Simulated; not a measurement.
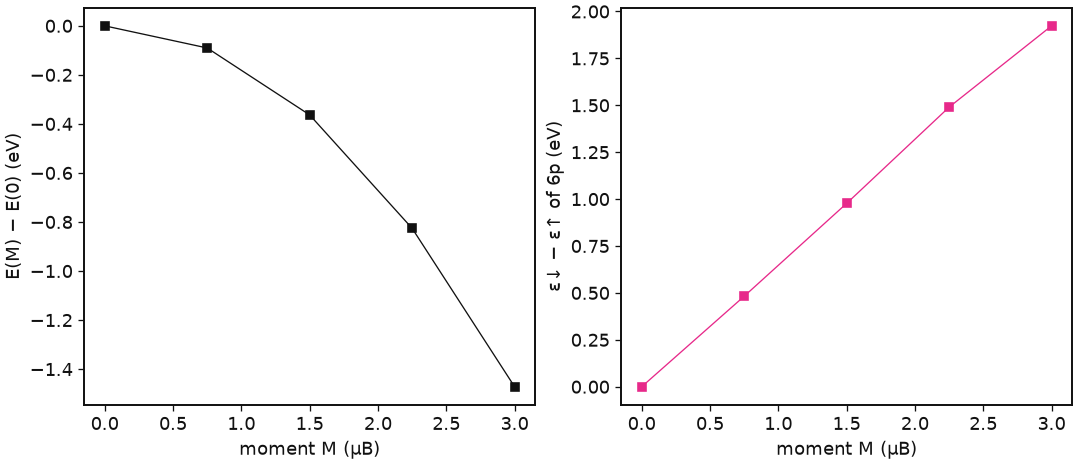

For Bi in [Xe] 4f14 5d10 6s2 6p3, the spin moment of the 6p shell is fixed at a series of values. Method: non-relativistic Kohn-Sham, TPSS, spin-polarised, spherical densities, point nucleus; computed with the in-house radial solver. The plot shows the energy and the exchange splitting.

Q: What is the spin-polarisation energy, and which exchange integral follows?

A: The energy falls with the moment, to −1.47 eV at M = 3 μB, the largest moment run, in line with Hund's first rule (at fractional spins the functional's fractional-spin error adds to the fall). A fit E = −I M²/4 gives an exchange integral I of about 0.65 eV, and the exchange splitting grows nearly in proportion to M, to 1.92 eV (0.64 eV per μB).

Run times: 5 timed runs behind this took 0.22 to 0.24 s of wall time each (median 0.23 s), on one thread (processor not recorded).
